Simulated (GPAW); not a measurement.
# Screening of a field by BiCl3 monolayer, part 2 of 2

Wanted: the out-of-plane polarisability of BiCl3 monolayer.

GPAW 26.7.0; GPAW, PAW setups; layer in a repeated cell with vacuum, relaxation of atoms and in-plane cell (the session's first sound run).

So far, dipole along the normal (e·Å): step 2 (relaxation) 1.1e-4; step 3 (plane waves, PBE) -4.2e-4; step 4 (In a field) -0.204; step 5 (field on) -0.102.

### Step 8. In a field

Level of this step: GPAW, PAW setups; slab in vacuum (GPAW).

The input, run.py:

```python
import json
import numpy as np
from ase import Atoms
from gpaw import GPAW, PW
from gpaw.external import ConstantElectricField

slab = Atoms(
    ['Cl', 'Cl', 'Cl', 'Bi', 'Bi', 'Cl', 'Cl', 'Cl'],
    positions=[
        [4.50103, 0.00000, 9.00000],
        [-2.25051, 3.89801, 9.00000],
        [1.31384, 2.27563, 9.00000],
        [0.00000, 4.11577, 10.56874],
        [3.56435, 2.05788, 10.56874],
        [2.62768, -0.00000, 12.13748],
        [-1.31384, 2.27563, 12.13748],
        [2.25051, 3.89801, 12.13748]],
    cell=[[7.12871, 0.0, 0.0], [-3.56435, 6.17364, 0.0], [0.0, 0.0, 21.1375]],
    pbc=[True, True, False])

slab.calc = GPAW(mode=PW(400), xc='PBE', kpts={'size': (6, 6, 1), 'gamma': True},
                 occupations={'name': 'fermi-dirac', 'width': 0.05}, nbands='160%',
                 convergence={'density': 1e-05}, maxiter=200,
                 poissonsolver={'dipolelayer': 'xy'},
                 external=ConstantElectricField(0.1, [0, 0, 1]),
                 symmetry={'tolerance': 1e-3}, txt='slab.txt')
result = {}
energy = slab.get_potential_energy()
fermi = slab.calc.get_fermi_level()
v = slab.calc.get_electrostatic_potential().mean((0, 1)) - fermi
n = slab.calc.get_pseudo_density().mean((0, 1))
L = slab.cell[2, 2]
z = np.arange(len(v)) * L / len(v)
low, high = slab.positions[:, 2].min(), slab.positions[:, 2].max()
below, above = np.interp([low - 6.8, high + 6.8], z, v)
slopes = [np.interp(x, z, np.gradient(v, z)) for x in (low - 6.8, high + 6.8)]
eps = np.array([[slab.calc.get_eigenvalues(k, s) for k in range(len(slab.calc.get_ibz_k_points()))]
                for s in range(slab.calc.get_number_of_spins())]) - fermi
top, bottom = eps[eps < 0].max(), eps[eps > 0].min()
dipole = slab.get_dipole_moment()[2]
print(f'energy {energy:.4f} eV, Fermi level {fermi:.4f} eV, dipole {dipole:.5f} e A')
print(f'potential 6.8 A off the faces, from the Fermi level: lower {below:.4f} eV, upper {above:.4f} eV')
print(f'slope of the potential there: lower {slopes[0]:.5f}, upper {slopes[1]:.5f} eV/A')
print(f'nearest levels on the mesh: {top:.4f} and {bottom:.4f} eV')
print('magnetic moment', round(slab.get_magnetic_moment(), 3))
result.update(energy=energy, fermi=fermi, dipole=dipole, below=below, above=above, slopes=slopes, edges=[top, bottom],
              z=z.tolist(), v=v.tolist(), n=n.tolist(), positions=slab.positions.tolist(),
              forces=slab.get_forces(apply_constraint=False).tolist(), moments=slab.get_magnetic_moments().tolist())
json.dump(result, open('result.json', 'w'))
```

Launch:

```bash
$ OMP_NUM_THREADS=1 OPENBLAS_NUM_THREADS=1 python run.py
```

Output:

```text
energy -27.9027 eV, Fermi level -3.4224 eV, dipole 0.10180 e A
potential 6.8 A off the faces, from the Fermi level: lower 5.8710 eV, upper 5.4524 eV
slope of the potential there: lower -0.00001, upper 0.00001 eV/A
nearest levels on the mesh: -2.1258 and 1.2211 eV
magnetic moment 0.0
```

It took 8 min on 1 thread of Arm Neoverse V1, shared host; peak memory 0.77 GiB.

Electrostatic potential energy of an electron (without an applied field's), less the Fermi level, planar mean against z:

```tsv
z (Å)	electrostatic potential energy of an electron (without an applied field's), less the Fermi level, planar mean (eV)
0	5.66
2	5.87
4	5.87
6	5.87
8	4.77
10	-2.92
12	-8.46
14	5.40
16	5.45
18	5.45
20	5.45
```

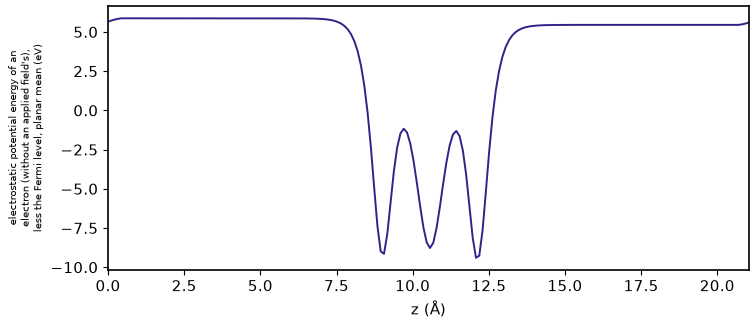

Electrostatic potential energy of an electron (without an applied field's), less the Fermi level, planar mean, plotted against z.

The dipole is now 0.102 e Å, against -4.2e-4 in the run without a field.

### Step 9. Field on

Changes to run.py since step 8:

```diff
@@ -24,3 +24,3 @@
                  poissonsolver={'dipolelayer': 'xy'},
-                 external=ConstantElectricField(0.1, [0, 0, 1]),
+                 external=ConstantElectricField(0.2, [0, 0, 1]),
                  symmetry={'tolerance': 1e-3}, txt='slab.txt')
```

Output:

```text
energy -27.9180 eV, Fermi level -3.4193 eV, dipole 0.20362 e A
potential 6.8 A off the faces, from the Fermi level: lower 6.0775 eV, upper 5.2403 eV
slope of the potential there: lower -0.00001, upper 0.00001 eV/A
nearest levels on the mesh: -2.1294 and 1.2169 eV
magnetic moment 0.0
```

The job ended after 7.9 min (1 thread; peak memory 0.77 GiB).

The electrostatic potential energy of an electron (without an applied field's), less the Fermi level, planar mean by z:

```tsv
z (Å)	electrostatic potential energy of an electron (without an applied field's), less the Fermi level, planar mean (eV)
0	5.66
1	6.08
2	6.08
3	6.08
4	6.08
5	6.08
6	6.08
7	6.04
8	4.95
9	-8.93
10	-2.88
11	-4.73
12	-8.59
13	3.54
14	5.19
15	5.24
16	5.24
17	5.24
18	5.24
19	5.24
20	5.24
21	5.49
```

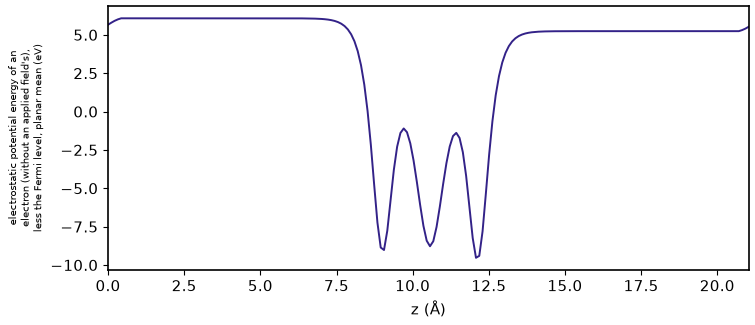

Electrostatic potential energy of an electron (without an applied field's), less the Fermi level, planar mean, plotted against z.

The dipole is now 0.204 e Å, against -4.2e-4 in the run without a field.

### Step 10. In a field

Changes to run.py since step 9:

```diff
@@ -24,3 +24,3 @@
                  poissonsolver={'dipolelayer': 'xy'},
-                 external=ConstantElectricField(0.2, [0, 0, 1]),
+                 external=ConstantElectricField(0.3, [0, 0, 1]),
                  symmetry={'tolerance': 1e-3}, txt='slab.txt')
```

Output:

```text
energy -27.9434 eV, Fermi level -3.4147 eV, dipole 0.30547 e A
potential 6.8 A off the faces, from the Fermi level: lower 6.2828 eV, upper 5.0269 eV
slope of the potential there: lower -0.00001, upper 0.00001 eV/A
nearest levels on the mesh: -2.1349 and 1.2105 eV
magnetic moment 0.0
```

Run time: 8 min. Hardware: 1 thread; peak memory 0.77 GiB.

The dipole is now 0.305 e Å, against -4.2e-4 in the run without a field.

### Step 11. The series

The members are put on one axis.

This step: induced dipole against applied field (GPAW 26.7.0).

Table of dipole along the normal by field:

```tsv
field (V/Å)	dipole along the normal (e·Å)
-0.200	-0.204
-0.100	-0.102
-0.050	-0.0509
0.000	-4.2e-4
0.050	0.0509
0.100	0.102
0.200	0.204
0.300	0.305
```

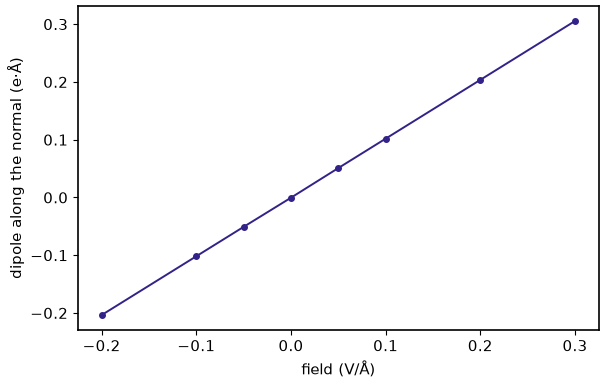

Dipole along the normal against field.

### Step 12. A changed run

One more run, with changed settings.

This step: GPAW, PAW setups; slab in vacuum (GPAW 26.7.0).

Changes to run.py since step 10:

```diff
@@ -3,4 +3,3 @@
 from ase import Atoms
-from gpaw import GPAW, PW
-from gpaw.external import ConstantElectricField
+from gpaw import GPAW
 
@@ -20,7 +19,6 @@
 
-slab.calc = GPAW(mode=PW(400), xc='PBE', kpts={'size': (6, 6, 1), 'gamma': True},
+slab.calc = GPAW(mode='fd', h=0.4, xc='PBE', kpts={'size': (6, 6, 1), 'gamma': True},
                  occupations={'name': 'fermi-dirac', 'width': 0.05}, nbands='160%',
-                 convergence={'density': 1e-05}, maxiter=200,
+                 convergence={'density': 1e-05}, maxiter=100,
                  poissonsolver={'dipolelayer': 'xy'},
-                 external=ConstantElectricField(0.3, [0, 0, 1]),
                  symmetry={'tolerance': 1e-3}, txt='slab.txt')
```

Output:

```text
energy -14.7827 eV, Fermi level -5.4081 eV, dipole -0.00049 e A
potential 6.8 A off the faces, from the Fermi level: lower 5.4069 eV, upper 5.4093 eV
slope of the potential there: lower -0.00000, upper 0.00000 eV/A
nearest levels on the mesh: -2.1495 and 1.0729 eV
magnetic moment 0.0
```

Run time: 62 s. Hardware: 1 thread; peak memory 0.27 GiB.

The run finished. A setting was moved off its sound value on purpose, so it serves as a test and not as the result.

The fault put into the input: a grid far too coarse (mode = "fd" and h = 0.4).

Side by side:

```tsv
quantity	this run	sound run	difference
upper work function (eV)	5.4093	5.4641	-0.0548
lower work function (eV)	5.4069	5.4616	-0.0548
upper ionisation energy (eV)	7.5588	7.7886	-0.230
```

The two runs differ clearly in the upper ionisation energy: 7.56 eV against 7.79 eV.

### Step 13. What came out

* work function, both faces (Fermi level placed in the gap by the smearing): 5.46 eV
* ionisation energy from the upper face (highest filled level on the mesh): 7.79 eV
* electron affinity from the upper face (lowest empty Kohn-Sham level on the mesh): 4.44 eV
* dipole along the normal: -4.2e-4 e Å
* induced dipole per field: 1.02 e Å per V/Å
* out-of-plane polarisability per area, α/(ε0 A): 4.19 Å

The field induces 1.02 e Å per V/Å, a polarisable thickness α/(ε0 A) of 4.19 Å beside 3.14 Å between the outermost nuclei. A perfect conductor would give the distance between its two image planes; a dielectric of thickness t gives t(1 - 1/ε). The levels nearest the Fermi level on the mesh lie 3.35 eV apart, so the slab is gapped there: the smearing puts the Fermi level inside the gap, and from either face the ionisation energy is the work function plus 2.3 eV. Both are Kohn-Sham levels on the mesh, and semilocal gaps are too small, so the affinity tends to come out too large and the ionisation energy too small. The induced dipole is linear in the field over this range. The starting lattice was a guess from atomic radii; the relaxation moved it by 15 %. With elements this heavy, spin-orbit coupling can move band edges by tenths of an eV. The small printed dipole stands for a step of 1.7 meV from the lower to the upper face, and the probes find 2.5 meV; values this small are near the numerical noise of both. The layer's cell and atoms come from the relaxation; spin-orbit coupling and temperature are left out.

[Logs are printed without paths, hosts, clocks, repeated set-up lines and the standing remarks that a program may print on its own settings, such as how far it seeks lower states.]

[Hosts, paths, dates, database ids (printed as entryN), source tags and the programs' standing remarks are cut or masked in the printed files.]
